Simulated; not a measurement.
Run report: C₃H₆F₂, single-point calculation

The run: single-point calculation of C₃H₆F₂. Method and program: PBE0/def2-mTZVP, RKS.

The geometry comes from this level: PBE0-D4/def2-TZVP.

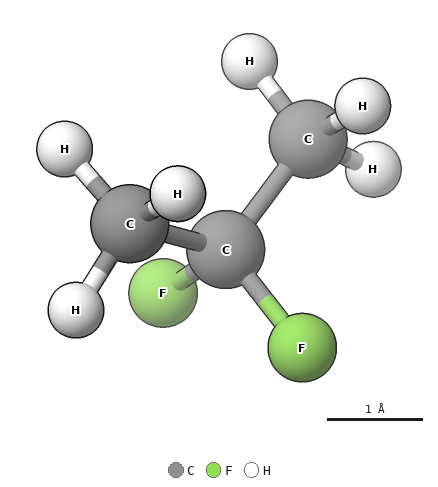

Fig. 1: The structure (ball-and-stick view, seen at a tilt). Bond lengths as drawn: C–C 1.50 Å, C–F 1.37 Å and C–H 1.09 Å.

**Input**
```yaml
crystal:
  periodic: [false, false, false]
  atoms:
    - {symbol: C, position_ang: [-1.159930, 0.446550, 0.389450]}
    - {symbol: C, position_ang: [0.146280, 0.373380, -0.353350]}
    - {symbol: C, position_ang: [1.016000, -0.813950, -0.041740]}
    - {symbol: F, position_ang: [-0.112510, 0.387010, -1.698960]}
    - {symbol: F, position_ang: [0.858430, 1.517050, -0.102980]}
    - {symbol: H, position_ang: [-1.698040, 1.343430, 0.081860]}
    - {symbol: H, position_ang: [-0.977310, 0.488910, 1.463490]}
    - {symbol: H, position_ang: [-1.767350, -0.430500, 0.164670]}
    - {symbol: H, position_ang: [1.279310, -0.816970, 1.016250]}
    - {symbol: H, position_ang: [1.927250, -0.757640, -0.637590]}
    - {symbol: H, position_ang: [0.487880, -1.737260, -0.281100]}
basis:
  gaussian:
    orbitals: def2-mTZVP
hamiltonian:
  xc: {name: PBE0}
output:
  orbitals: {seedname: orbitals}
```

Run as:
```bash
dft run molecule.yaml --threads 1 --pin off --max-ram 3480MiB --events-out events.jsonl --progress --plain --runs-dir runs
```

**Log**
```
Functional definition: PBE0
  name "PBE0"
  parameter a = 0.25
  parameter kappa = 0.804
  parameter beta = 0.06672455060314922
  exchange = (1 - a)*pbe_x(kappa = kappa, mu = beta*pi^2/3) + a*exact_x
  correlation = pbe_c(beta = beta)
1102 factors; their error is unknown
mean field evaluation 1: about -8630.2563 eV, gradient 5.9e1 eV
mean field evaluation 2: about -8630.1385 eV, gradient 5.7e1 eV
mean field evaluation 4: about -8637.3302 eV, gradient 1.7e0 eV
mean field evaluation 8: about -8637.3333 eV, gradient 3.6e-2 eV
mean field evaluation 16: about -8637.3037 eV, gradient 3.3e-5 eV
mean field -8637.30365052 eV, -317.4150545818 hartree, gradient 3.3e-5 eV, S^2 0.000000; 0 other end points of the search recorded, 0 dependent functions left out
reference -8637.30367654 eV, -317.4150555382 hartree; 21, 21 occupied and 92, 92 virtual orbitals, 1102 factors
Total energy: -8637.30367654 eV, -317.4150555382 hartree
```

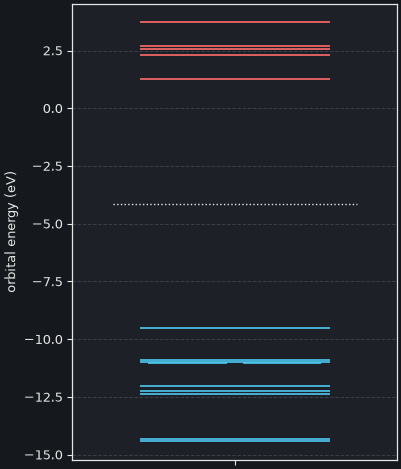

Fig. 2: Orbital energies near the frontier; the dotted line parts filled from empty levels, and levels within 0.02 eV of each other stand side by side. Highest filled −9.51 eV, lowest empty 1.25 eV, 10.76 eV apart.

**Results in brief**

```csv
quantity,value
outcome,converged
total energy,−317.415056 hartree
basis functions,113
SCF solution under orbital rotations,stable
HOMO,−9.51 eV
LUMO,1.25 eV
hardware,"1 thread of Arm Neoverse V2, 24 GiB of memory available, shared host"
wall time,3.6 s
peak memory,0.22 GiB
```
